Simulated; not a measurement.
# Ti₂CO₂: vibrational heat capacity

A single layer of Ti₂CO₂ with a hexagonal cell, 4.4 Å from its lowest to its highest nuclei; a = 3.029 Å in the plane. The phonons behind the curve were computed with PBE from force constants that density-functional perturbation theory gave on 4 × 4 × 1 wavevectors (a plane-wave cutoff of 420 eV and 20 × 20 × 1 k-points).

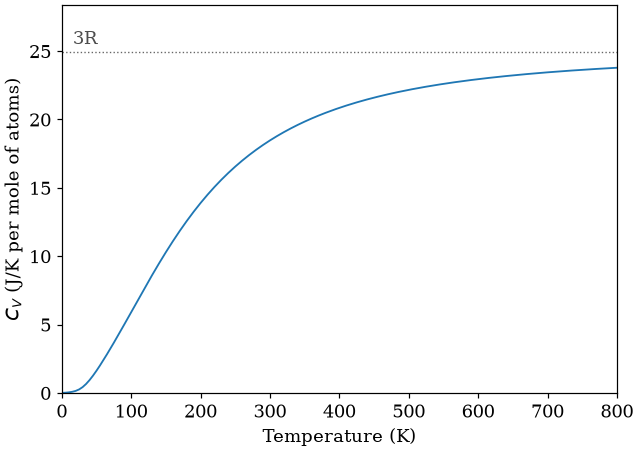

At 300 K the heat capacity is 18.4 J/K per mole of atoms, 74 % of the classical 3R = 24.9. Half of 3R is reached at 179 K and 90 % at 531 K. The highest phonon frequency is 748 cm⁻¹, which corresponds to 1076 K: far below that temperature the stiffest modes are hardly excited. The calculation is harmonic and at constant volume, so a measured heat capacity at constant pressure lies somewhat higher at high temperature.

The run (DFPT phonons, PBE, Ti2CO2, 5 atoms, k-mesh 20×20×1, cutoff 420 eV, q-mesh 4×4×1) took 14 min on 8 threads of Arm Neoverse V2, shared host.
